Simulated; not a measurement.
Ligand exchange: C2H7GeN + C4H10O → C2H6GeO + C4H11N

Species: C2H7GeN `C[CH2][Ge][NH2]`, singlet; C4H10O (1-butanol) `CCCCO`, singlet; C2H6GeO `C[CH2][Ge][OH]`, singlet; C4H11N `CCCCN`, singlet. The partners trade NH2 for OH: Ge–NH2 and C–OH bonds give way to Ge–OH and C–NH2.

Shapes, held fixed at every level: PBE0-D4/def2-TZVP. Flexible molecules stand in one conformer, not always the lowest. Programs: an electronic-structure code. Electronic energies: no zero-point or thermal term.

| level | kind | ΔE (kJ/mol) | less CCSD(T)/def2-TZVPP |
| --- | --- | --- | --- |
| PBE-D4/def2-TZVPP | GGA | -22.3 | -2.3 |
| r2SCAN-D4/def2-TZVPP | meta-GGA | -20.0 | 0.0 |
| PBE0-D4/def2-TZVPP | global hybrid | -20.4 | -0.4 |
| wB97M-V/def2-TZVPP | range-separated hybrid | -22.9 | -2.9 |
| wB97X-V/def2-TZVPP | range-separated hybrid | -22.3 | -2.3 |
| B2PLYP/def2-TZVPP | double hybrid | -19.9 | +0.1 |
| CCSD/def2-TZVPP | coupled cluster or CI | -19.2 | +0.8 |
| CCSD(T)/def2-TZVPP | coupled cluster or CI | -20.0 | 0.0 |

The highest level, CCSD(T)/def2-TZVPP, gives ΔE = -20.0 kJ/mol; the levels span -22.9 to -19.2. The column of differences is taken from that level and isn't an error. No measured value is set beside it here. Relativity is left out for Ge. Outer-core shells of Ge are correlated in most correlated rows, in sets that cover them unevenly.

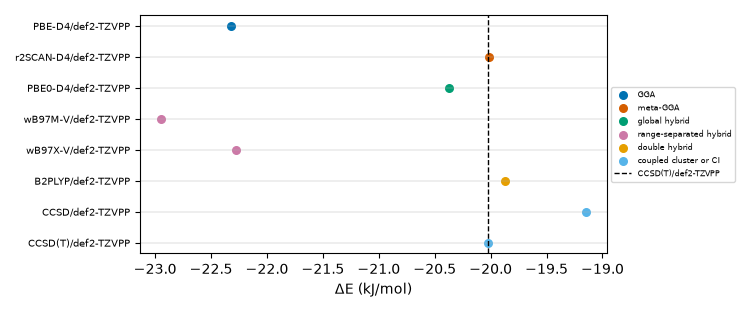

The values of the table, level by level.

Time and hardware: 31 timed runs behind this (inputs of 10 to 16 atoms) needed 1.2 s to 16 min of wall time each (median 4 s), on 4 threads of Arm Neoverse V1 or Intel Xeon 6975P-C. For example: PBE-D4/def2-TZVPP single point (4 runs), 1.2 to 3.2 s each; CCSD(T)/def2-TZVPP single point (4 runs), 29 s to 16 min each. The times give a sense of scale, and aren't a controlled comparison. The hosts were shared, and the program was a development build.
